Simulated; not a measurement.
This input was run:

```
crystal:
  lattice:
    - [2.302065, 2.227835, 5.138642]
    - [-2.267524, -2.483691, 5.2493]
    - [6.864662, -4.777132, 2.750819]
  atoms:
    - { symbol: F, position: [0.0962039406, 0.6742554638, 0.6801500686] }
    - { symbol: F, position: [0.9097575618, 0.3526003065, 0.7196237596] }
    - { symbol: F, position: [0.4815450299, 0.7606383871, 0.7602475949] }
    - { symbol: F, position: [0.876291261, 0.9618007786, 0.8869216108] }
    - { symbol: F, position: [0.0680281995, 0.6253030727, 0.1072325179] }
    - { symbol: F, position: [0.9239329241, 0.6158384714, 0.4514225967] }
    - { symbol: F, position: [0.46186367, 0.742283118, 0.4861511757] }
    - { symbol: F, position: [0.2688081469, 0.2064864493, 0.4456631359] }
    - { symbol: F, position: [0.459406546, 0.3266788218, 0.9291194571] }
    - { symbol: F, position: [0.6532097884, 0.9923904796, 0.2151336982] }
    - { symbol: Ti, position: [0.5336258506, 0.0039041611, 0.8376187991] }
    - { symbol: Ti, position: [0.3086184916, 0.5228033994, 0.4283859711] }
    - { symbol: Zr, position: [0.1595979459, 0.996649649, 0.6612915399] }
    - { symbol: Mo, position: [0.1620088233, 0.3423628869, 0.8411303764] }
    - { symbol: Mo, position: [0.0008218638, 0.0888200407, 0.0649103276] }
    - { symbol: Mo, position: [0.3172738931, 0.9513533849, 0.2251124508] }
    - { symbol: Mo, position: [0.8575318907, 0.9913630013, 0.3903365293] }
    - { symbol: Mo, position: [0.7104523514, 0.3182380356, 0.5392284486] }
    - { symbol: Mo, position: [0.4586444944, 0.5749764601, 0.1151827495] }
    - { symbol: Mo, position: [0.830959513, 0.4418385398, 0.2124544348] }
basis:
  ecutwfc: 420
kpoints:
  mp_grid: { grid: [6, 6, 4] }
hamiltonian:
  xc: pbe
scf:
  occupations: { method: gaussian, width: 0.1 }
  n_extra_bands: 10
output:
  forces: true
  stress: true
  eigenvalues: true
  populations: true
  dos:
    method: { smearing: { sigma: 0.1, scheme: gaussian } }
    projected: true
    de: 0.02
  write_density: true
  write_potential: true
  elf: true
  volumetric_format: npy
```

Run as:
```bash
dft run input.yaml --threads 4 --pin off --max-ram 9216MiB --backend cpu --events-out ev --progress --plain --runs-dir out
```

What does the calculation give for the electronic structure?

It is a metal. The density of states at the Fermi level is about 6.1 per eV and cell (mean within 0.25 eV), or 0.3 per atom. By projected weight, the states within 0.3 eV of the Fermi level are Mo 4d (70 %) and Ti 3d (15 %). The tallest peak in the window is at −7.3 eV; by projected weight it is F 2p (85 %).

The structure was built from a prototype or by substitution, so it need not be a known phase.

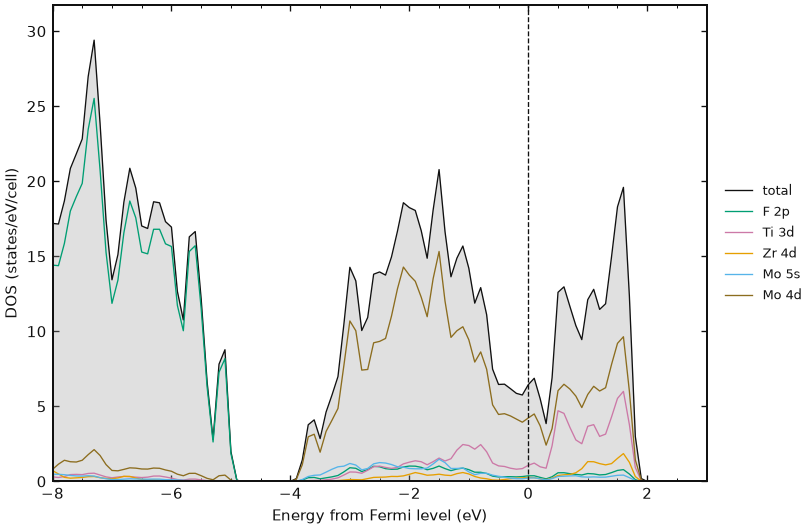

Density of states. Energies are counted from the Fermi level. The partial curves are projected on Löwdin-orthogonalised atomic shells.

Cost: the PBE single point behind this (20 atoms in its input) took 67 s of wall time on 4 threads of Intel Xeon 6975P-C (Granite Rapids), with a peak memory of 2.1 GiB. The host was shared with other jobs. The program was a development build.
